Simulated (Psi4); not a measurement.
**Run report: CSe, energy and gradient calculation**

System: CSe.
Method: M06-L/cc-pVTZ, RKS (Psi4 1.11).

The geometry comes from this level: PBE0-D4/def2-TZVP.

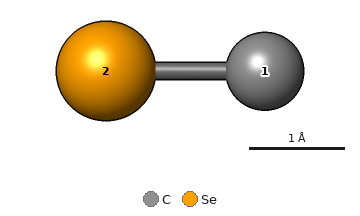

**Figure 1.** The structure as given in the input (ball-and-stick view, seen at a tilt; atoms are numbered from 1 in the order of the input). Bond lengths as drawn: C–Se 1.67 Å.

**Input (cse.py)**
```python
import psi4

psi4.set_memory('2200 MB')
psi4.set_num_threads(1)
psi4.set_output_file('output.dat', False)

with open('cse.xyz') as f:
    atoms = ''.join(f.readlines()[2:])
m = psi4.geometry('0 1\n' + atoms + 'symmetry c1\nno_reorient\nno_com')

psi4.set_options({
    'basis': 'cc-pVTZ',
    'reference': 'rks',
    'puream': True,
    'e_convergence': 1e-09,
    'd_convergence': 1e-08,
    'scf_type': 'pk',
    'dft_radial_points': 99,
    'dft_spherical_points': 590,
})

e, wfn = psi4.gradient('m06-l', molecule=m, return_wfn=True)
print('gradient / Eh bohr^-1')
print(e.np.round(6))
print(f'energy = {wfn.energy():.10f} Eh')
```

**File cse.xyz**
```
2
CSe
C      0.000000     0.000000    -0.008520
Se     0.000000     0.000000     1.662780
```

Launch command:
```bash
python cse.py
```

**The program's output**
```
Psi4 1.11 release

gradient() will perform analytic gradient computation.

   => Loading Basis Set <=

    Name: CC-PVTZ
    Role: ORBITAL
    Keyword: BASIS

         ---------------------------------------------------------
                                   SCF
                              RKS Reference
                        1 Threads,   2098 MiB Core
         ---------------------------------------------------------

  ==> Geometry <==

    Molecular point group: c1
    Full point group: C_inf_v

    Geometry (in Angstrom), charge = 0, multiplicity = 1:

       Center              X                  Y                   Z               Mass
    ------------   -----------------  -----------------  -----------------  -----------------
         C            0.000000000000     0.000000000000    -0.008520000000    12.000000000000
         SE           0.000000000000     0.000000000000     1.662780000000    79.916521800000

  Running in c1 symmetry.

  Rotational constants: A = ************  B =      0.07629  C =      0.07629 [cm^-1]
  Rotational constants: A = ************  B =   2287.22732  C =   2287.22732 [MHz]
  Nuclear repulsion =   64.591725588870943

  Charge       = 0
  Multiplicity = 1
  Electrons    = 40
  Nalpha       = 20
  Nbeta        = 20

  ==> Algorithm <==

  SCF Algorithm Type is PK.
  DIIS enabled.
  MOM disabled.
  Fractional occupation disabled.
  Guess Type is SAD.
  Energy threshold   = 1.00e-09
  Density threshold  = 1.00e-08
  Integral threshold = 1.00e-12

  ==> Primary Basis <==

  Basis Set: CC-PVTZ
    Blend: CC-PVTZ
    Number of shells: 25
    Number of basis functions: 73
    Number of Cartesian functions: 84
    Spherical Harmonics?: true
    Max angular momentum: 3

  ==> DFT Potential <==

   => LibXC <=

    Version 7.1.2

   => Composite Functional: M06-L <=

    M06-L Meta-GGA XC Functional

    Deriv               =              1
    GGA                 =           TRUE
    Meta                =           TRUE

    Exchange Hybrid     =          FALSE
    MP2 Hybrid          =          FALSE

   => Exchange Functionals <=

    1.0000   XC_MGGA_X_M06_L

   => Correlation Functionals <=

    1.0000   XC_MGGA_C_M06_L

   => LibXC Density Thresholds  <==

    XC_MGGA_C_M06_L:  1.00E-12
    XC_MGGA_X_M06_L:  1.00E-15

   => Molecular Quadrature <=

    Radial Scheme          =       TREUTLER
    Pruning Scheme         =           NONE
    Nuclear Scheme         =       TREUTLER

    Blocking Scheme        =         OCTREE
    BS radius alpha        =              1
    Pruning alpha          =              1
    Radial Points          =             99
    Spherical Points       =            590
    Total Points           =         109214
    Total Blocks           =            895
    Max Points             =            256
    Max Functions          =             73
    Weights Tolerance      =       1.00E-15

  ==> Integral Setup <==

  Using in-core PK algorithm.
   Calculation information:
      Number of atoms:                   2
      Number of AO shells:              25
      Number of primitives:            145
      Number of atomic orbitals:        84
      Number of basis functions:        73

      Integral cutoff                 1.00e-12
      Number of threads:                 1

  Performing in-core PK
  Using 7298102 doubles for integral storage.
  We computed 52975 shell quartets total.
  Whereas there are 52975 unique shell quartets.

  ==> DiskJK: Disk-Based J/K Matrices <==

    J tasked:                  Yes
    K tasked:                   No
    wK tasked:                  No
    Memory [MiB]:             1022
    Schwarz Cutoff:          1E-12

  Cached 100.0% of DFT collocation blocks in 0.538 [GiB].

  Minimum eigenvalue in the overlap matrix is 1.9801107825E-03.
  Reciprocal condition number of the overlap matrix is 5.0441420769E-04.
    Using symmetric orthogonalization.

  ==> Pre-Iterations <==

  SCF Guess: Superposition of Atomic Densities via on-the-fly atomic UHF (no occupation information).

   -------------------------
    Irrep   Nso     Nmo
   -------------------------
     A         73      73
   -------------------------
    Total      73      73
   -------------------------

  ==> Iterations <==

                        Total Energy        Delta E     RMS |[F,P]|

   @RKS iter SAD: -2436.92381340221027   -2.43692e+03   0.00000e+00
   @RKS iter   1: -2438.99862384543394   -2.07481e+00   2.19699e-02 ADIIS/DIIS
   @RKS iter   2: -2439.06444216472437   -6.58183e-02   2.22132e-02 ADIIS/DIIS
   @RKS iter   3: -2439.52688617082003   -4.62444e-01   4.62367e-04 ADIIS/DIIS
   @RKS iter   4: -2439.52678614780189    1.00023e-04   5.20932e-04 ADIIS/DIIS
   @RKS iter   5: -2439.52651723092958    2.68917e-04   5.78082e-04 ADIIS/DIIS
   @RKS iter   6: -2439.52762847987287   -1.11125e-03   2.14053e-05 DIIS
   @RKS iter   7: -2439.52762987777714   -1.39790e-06   3.76198e-06 DIIS
   @RKS iter   8: -2439.52762993417173   -5.63946e-08   1.39159e-06 DIIS
   @RKS iter   9: -2439.52762994054228   -6.37056e-09   1.55875e-07 DIIS
   @RKS iter  10: -2439.52762994063778   -9.54969e-11   1.50437e-08 DIIS
   @RKS iter  11: -2439.52762994063733    4.54747e-13   2.12209e-09 DIIS
  Energy and wave function converged.

  ==> Post-Iterations <==

   Electrons on quadrature grid:
      Ntotal   =   39.9999999510 ; deviation = -4.904e-08

    Orbital Energies [Eh]
    ---------------------

    Doubly Occupied:

       1A   -453.229173     2A    -58.008128     3A    -51.952269
       4A    -51.952269     5A    -51.950863     6A    -10.139015
       7A     -7.864046     8A     -5.750435     9A     -5.750435
      10A     -5.746663    11A     -2.065614    12A     -2.065613
      13A     -2.063928    14A     -2.062862    15A     -2.062862
      16A     -0.748669    17A     -0.479567    18A     -0.301633
      19A     -0.301633    20A     -0.261539

    Virtual:

      21A     -0.113732    22A     -0.113732    23A      0.052111
      24A      0.202409    25A      0.226474    26A      0.226474
      27A      0.269107    28A      0.269109    29A      0.286372
      30A      0.296660    31A      0.358802    32A      0.358802
      33A      0.381174    34A      0.381174    35A      0.576200
      36A      0.703551    37A      0.703552    38A      0.707966
      39A      0.927509    40A      0.927509    41A      1.118324
      42A      1.255803    43A      1.255803    44A      1.319853
      45A      1.319859    46A      1.436945    47A      1.436945
      48A      1.462387    49A      1.489319    50A      1.489320
      51A      1.523841    52A      1.523841    53A      1.644400
      54A      1.668869    55A      1.668869    56A      1.925088
      57A      2.172837    58A      2.172837    59A      2.263916
      60A      2.772069    61A      2.772069    62A      2.852114
      63A      2.852116    64A      2.930135    65A      3.055909
      66A      3.055909    67A      3.058794    68A      3.058811
      69A      3.222832    70A      3.501641    71A      3.501641
      72A      3.614657    73A      6.307472

    Final Occupation by Irrep:
              A
    DOCC [    20 ]
    NA   [    20 ]
    NB   [    20 ]

  @RKS Final Energy: -2439.52762994063733

   => Energetics <=

    Nuclear Repulsion Energy =             64.5917255888709434
    One-Electron Energy =               -3522.2070137214077477
    Two-Electron Energy =                1110.4806652322306491
    DFT Exchange-Correlation Energy =     -92.3930070403305592
    Empirical Dispersion Energy =           0.0000000000000000
    VV10 Nonlocal Energy =                  0.0000000000000000
    Total Energy =                      -2439.5276299406373255

Computation Completed

Properties will be evaluated at   0.000000,   0.000000,   0.000000 [a0]

Properties computed using the SCF density matrix

 Multipole Moments:

 ------------------------------------------------------------------------------------
     Multipole            Electronic (a.u.)      Nuclear  (a.u.)        Total (a.u.)
 ------------------------------------------------------------------------------------

 L = 1.  Multiply by 2.5417464519 to convert [e a0] to [Debye]
 Dipole X            :          0.0000000            0.0000000            0.0000000
 Dipole Y            :         -0.0000000            0.0000000           -0.0000000
 Dipole Z            :       -105.7990808          106.7381566            0.9390758
 Magnitude           :                                                    0.9390758

 ------------------------------------------------------------------------------------

	total time  =         13 seconds =       0.22 minutes

         ------------------------------------------------------------
                                   SCF GRAD
         ------------------------------------------------------------

  ==> Geometry <==

    Molecular point group: c1
    Full point group: C_inf_v

    Geometry (in Angstrom), charge = 0, multiplicity = 1:

       Center              X                  Y                   Z               Mass
    ------------   -----------------  -----------------  -----------------  -----------------
         C            0.000000000000     0.000000000000    -0.008520000000    12.000000000000
         SE           0.000000000000     0.000000000000     1.662780000000    79.916521800000

  Nuclear repulsion =   64.591725588870943

  ==> Basis Set <==

  Basis Set: CC-PVTZ
    Blend: CC-PVTZ
    Number of shells: 25
    Number of basis functions: 73
    Number of Cartesian functions: 84
    Spherical Harmonics?: true
    Max angular momentum: 3

  ==> DirectJKGrad: Integral-Direct SCF Gradients <==

    Gradient:                    1
    J tasked:                  Yes
    K tasked:                   No
    wK tasked:                  No
    Integrals threads:           1
    Schwarz Cutoff:          1E-12

  ==> DFT Potential <==

   => LibXC <=

    Version 7.1.2

   => Composite Functional: M06-L <=

    M06-L Meta-GGA XC Functional

    Deriv               =              1
    GGA                 =           TRUE
    Meta                =           TRUE

    Exchange Hybrid     =          FALSE
    MP2 Hybrid          =          FALSE

   => Exchange Functionals <=

    1.0000   XC_MGGA_X_M06_L

   => Correlation Functionals <=

    1.0000   XC_MGGA_C_M06_L

   => LibXC Density Thresholds  <==

    XC_MGGA_C_M06_L:  1.00E-12
    XC_MGGA_X_M06_L:  1.00E-15

   => Molecular Quadrature <=

    Radial Scheme          =       TREUTLER
    Pruning Scheme         =           NONE
    Nuclear Scheme         =       TREUTLER

    Blocking Scheme        =         OCTREE
    BS radius alpha        =              1
    Pruning alpha          =              1
    Radial Points          =             99
    Spherical Points       =            590
    Total Points           =         109214
    Total Blocks           =            895
    Max Points             =            256
    Max Functions          =             73
    Weights Tolerance      =       1.00E-15

  -Total Gradient:
     Atom            X                  Y                   Z
    ------   -----------------  -----------------  -----------------
       1       -0.000000000000    -0.000000000000     0.005599504243
       2       -0.000000000003     0.000000000001    -0.005497710032

	total time  =         23 seconds =       0.38 minutes
```

**Standard output**
```
gradient / Eh bohr^-1
[[-0.       -0.        0.0056  ]
 [-0.        0.       -0.005498]]
energy = -2439.5276299406 Eh
```

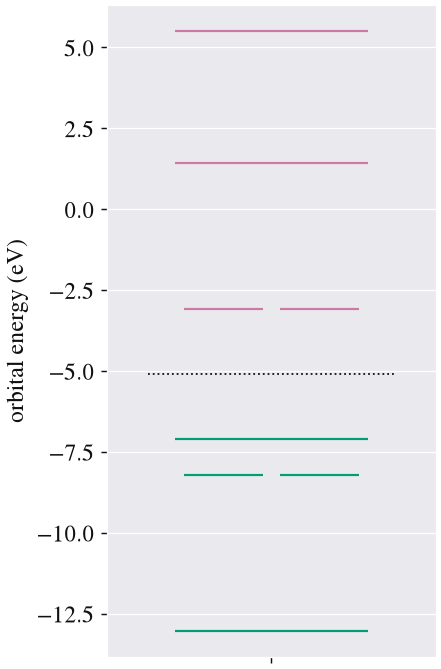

**Figure 2.** Orbital energies near the frontier; the dotted line parts filled from empty levels, and levels within 0.02 eV of each other stand side by side. Highest filled −7.12 eV, lowest empty −3.09 eV, 4.03 eV apart.

**Results in brief**

- outcome: converged
- total energy: −2439.527630 hartree
- basis functions: 73
- largest force: 0.288 eV/Å
- HOMO: −7.12 eV
- LUMO: −3.09 eV
- dipole moment: 2.39 D
- hardware: 1 thread of Intel Xeon (Granite Rapids), 64 GiB of memory available, shared host
- wall time: 38 s
- peak memory: 1.6 GiB
